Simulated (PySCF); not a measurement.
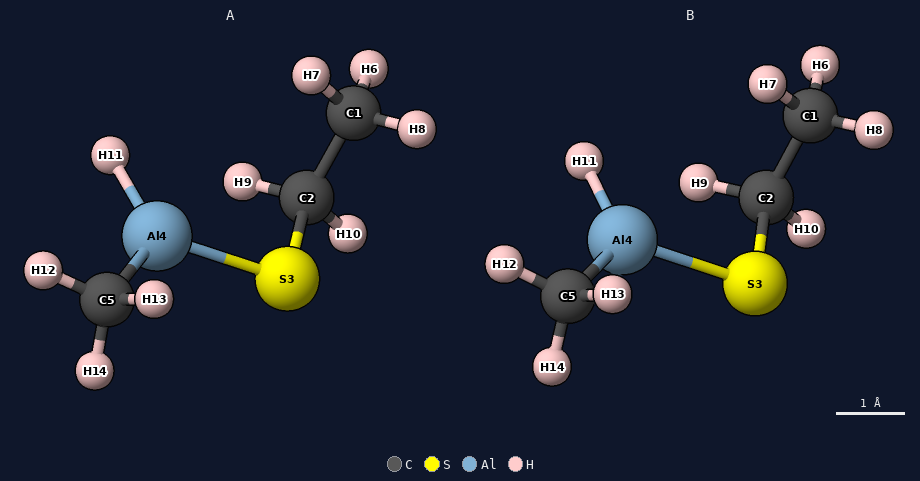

Two geometries of C3H9AlS, drawn at one scale. One is the start of a relaxation, the other its converged end. The picture is a ball-and-stick view, seen from a free direction.

Theory: PySCF, PBE0-D3(BJ)/def2-SVP geometry optimisation, gas phase. 

Question: Which one is relaxed?

Answer: Structure A is the relaxed one. The start comes from GFN2-xTB. Its atoms were then displaced at random by about 0.01 Å. H11 moves most after the best rigid fit: 0.25 Å. By element the largest moves are H 0.25 Å, S 0.16 Å, Al 0.10 Å, C 0.09 Å. Among the contacts that change: S3–Al4 2.241 → 2.184 Å, C1–H8 1.064 → 1.100 Å, Al4–H11 1.562 → 1.592 Å, C1–H6 1.124 → 1.102 Å. Among the angles between lasting bonds that change: S3–Al4–H11 109.9° → 116.1°, S3–Al4–C5 122.5° → 118.3°, C2–S3–Al4 98.0° → 101.9°. After 4 geometry steps the energy has fallen by 2.60 kcal/mol. Cost: 30 s on 1 thread of Arm Neoverse V1 (shared host).
